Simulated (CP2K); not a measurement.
# AM1 run of CH4F2Si (SMILES C[SiH](F)F)

Aim: the vertical ionisation energy of CH4F2Si at AM1, from 2 runs. 

The calculation is run with CP2K 2026.2.

3 further runs of the same task are left out: 3 set aside as unsound or not needed.

## (1) Starting point

CH4F2Si has 8 atoms, charge 0, and is taken as a singlet. As SMILES, `C[SiH](F)F`. The shape is that of a PBE0-D4/def2-TZVP optimisation.

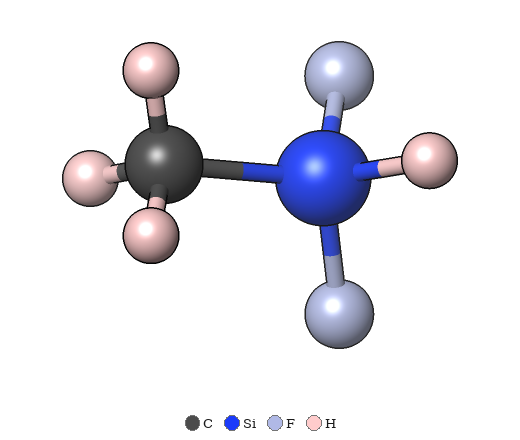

Viewed from a chosen angle; carbon dark grey, silicon blue, fluorine light blue, hydrogen pink.

## (2) A single-point energy at AM1

molecule.xyz

```xyz
8

C     -0.387100     0.881700    -0.174700
Si     0.329300    -0.775200     0.180600
F      1.916300    -0.678300     0.226700
F     -0.035400    -1.783900    -0.994000
H     -0.013400     1.269000    -1.125400
H     -0.122700     1.591000     0.613300
H     -1.476800     0.824400    -0.231400
H     -0.118100    -1.385700     1.449000
```

calc.inp

```
&GLOBAL
    PROJECT_NAME calc
    RUN_TYPE ENERGY
    PRINT_LEVEL MEDIUM
&END

&FORCE_EVAL
    METHOD Quickstep
    &DFT
        &QS
            METHOD AM1
            EPS_DEFAULT 1.0E-10
            &SE
                &COULOMB
                    CUTOFF [angstrom] 50
                    RC_RANGE [angstrom] 0
                &END
                &EXCHANGE
                    CUTOFF [angstrom] 50
                    RC_RANGE [angstrom] 0
                &END
            &END
        &END
        &POISSON
            PERIODIC NONE
            POISSON_SOLVER ANALYTIC
        &END
        &SCF
            SCF_GUESS ATOMIC
            EPS_SCF 1.0E-06
            MAX_SCF 150
            &DIAGONALIZATION
                ALGORITHM STANDARD
            &END
            &MIXING
                METHOD DIRECT_P_MIXING
                ALPHA 0.4
            &END
        &END
        &PRINT
            &MOMENTS
                PERIODIC F
                REFERENCE COM
                MAX_MOMENT 1
            &END
            &MO ON
                ENERGIES T
                OCCUPATION_NUMBERS T
                NDIGITS 6
                &EACH
                    QS_SCF 0
                &END
                ADD_LAST NUMERIC
            &END
            &HIRSHFELD OFF
            &END
        &END
    &END
    &SUBSYS
        &CELL
            ABC 11.4 11.4 10.6
            PERIODIC NONE
        &END
        &TOPOLOGY
            COORD_FILE_NAME molecule.xyz
            COORD_FILE_FORMAT XYZ
            &CENTER_COORDINATES
            &END
        &END
    &END
&END
```

The run is started by

```sh
$ OMP_NUM_THREADS=1 cp2k.psmp -i calc.inp > calc.out 2>&1
```

Output:

```text
CP2K| version string:                                       CP2K version 2026.2
[...]
 GLOBAL| Method name                                                        CP2K
[...]
 GLOBAL| Run type                                                         ENERGY
[...]
                             - Atoms:                                          8
[...]
                             - Spherical basis functions:                     20
[...]
 Number of electrons:                                                         26
[...]
     1 P_Mix/Diag. 0.40E+00    0.0     0.86451177       -40.8309400237 -4.08E+01
[...]
    16 DIIS/Diag.  0.17E-06    0.0     0.00000024       -45.6160308209 -9.59E-12
  *** SCF run converged in    16 steps ***
  Core-core repulsion energy [eV]:                           1580.56052190418654
  Core Hamiltonian energy [eV]:                             -2083.43380381150155
  Two-electron integral energy [eV]:                        -1476.80408554352152
  Electronic energy [eV]:                                   -2821.83584658326254
  Total energy [eV]:                                        -1241.27532467907599
  Atomic reference energy [eV]:                              1232.77085732109981
  Heat of formation [kcal/mol]:                              -196.11769183179794
[...]
 SE_DIPOLE| Moment [Debye]          1.14979874      -1.19355487      -0.75731057
 SE_DIPOLE| Derivative [a.u.]       0.00000000       0.00000000       0.00000000
 ENERGY| Total FORCE_EVAL ( QS ) energy [hartree]            -45.616030820865575
[...]
```

Wall time 0.22 s (1 thread of Arm Neoverse V2, shared host).

## (3) The doublet cation at the same level

molecule.xyz is that of step 2.

gas.inp

```
&global
 project gas
 run_type ENERGY
 print_level MEDIUM
&end global
&force_eval
 method Quickstep
 &dft
  charge 1
  multiplicity 2
  uks T
  ! Quickstep
  &qs
   method AM1
   eps_default 1.0E-10
   &se
    &coulomb
     cutoff [angstrom] 50
     rc_range [angstrom] 0
    &end coulomb
    &exchange
     cutoff [angstrom] 50
     rc_range [angstrom] 0
    &end exchange
   &end se
  &end qs
  ! no periodic images
  &poisson
   periodic NONE
   poisson_solver ANALYTIC
  &end poisson
  &scf
   scf_guess ATOMIC
   eps_scf 1.0E-06
   max_scf 150
   &diagonalization
    algorithm STANDARD
   &end diagonalization
   &mixing
    method DIRECT_P_MIXING
    alpha 0.4
   &end mixing
  &end scf
  ! extra output
  &print
   &moments
    periodic F
    reference COM
    max_moment 1
   &end moments
   &mo ON
    energies T
    occupation_numbers T
    ndigits 6
    &each
     qs_scf 0
    &end each
    add_last NUMERIC
   &end mo
   &hirshfeld OFF
   &end hirshfeld
  &end print
 &end dft
 ! structure
 &subsys
  &cell
   abc [angstrom] 11.4 11.4 10.6
   periodic NONE
  &end cell
  &topology
   coord_file_name molecule.xyz
   coord_file_format XYZ
   &center_coordinates
   &end center_coordinates
  &end topology
 &end subsys
&end force_eval
```

The run is started by

```sh
$ OMP_NUM_THREADS=1 cp2k.psmp gas.inp > gas.out
```

Output:

```text
CP2K| version string:                                       CP2K version 2026.2
[...]
 GLOBAL| Method name                                                        CP2K
[...]
 GLOBAL| Run type                                                         ENERGY
[...]
                             - Atoms:                                          8
[...]
                             - Spherical basis functions:                     20
[...]
 Number of electrons:                                                         13
[...]
     1 P_Mix/Diag. 0.40E+00    0.0     0.42454418       -40.2392609083 -4.02E+01
[...]
    30 DIIS/Diag.  0.66E-06    0.0     0.00000083       -45.2076662538 -7.63E-12
  *** SCF run converged in    30 steps ***
  Core-core repulsion energy [eV]:                           1580.56052190418654
  Core Hamiltonian energy [eV]:                             -2045.59902244080877
  Two-electron integral energy [eV]:                        -1530.24931830659102
  Electronic energy [eV]:                                   -2810.72368159410462
  Total energy [eV]:                                        -1230.16315968991785
  Atomic reference energy [eV]:                              1232.77085732109981
  Heat of formation [kcal/mol]:                                60.13494071948605
[...]
 SE_DIPOLE| Moment [Debye]          2.97664830      -2.38881639      -2.59573399
 SE_DIPOLE| Derivative [a.u.]       0.00000000       0.00000000       0.00000000
 ENERGY| Total FORCE_EVAL ( QS ) energy [hartree]            -45.207666253751476
[...]
```

Wall time 0.26 s (1 thread of Arm Neoverse V2, shared host).

## (4) Results

Level: AM1.

```
                                          quantity            value
                     singlet CH4F2Si: total energy     -45.61603 Eh
                    singlet CH4F2Si: dipole moment           1.82 D
                      singlet CH4F2Si: HOMO energy        -11.38 eV
                singlet CH4F2Si: heat of formation  -196.1 kcal/mol
                      doublet cation: total energy     -45.20767 Eh
doublet cation: HOMO energy (highest over α and β)        -17.86 eV
                 doublet cation: heat of formation    60.1 kcal/mol
vertical ionisation energy (to the doublet cation)        11.112 eV
```

Removing an electron at fixed nuclei costs 11.11 eV (1072 kJ/mol).
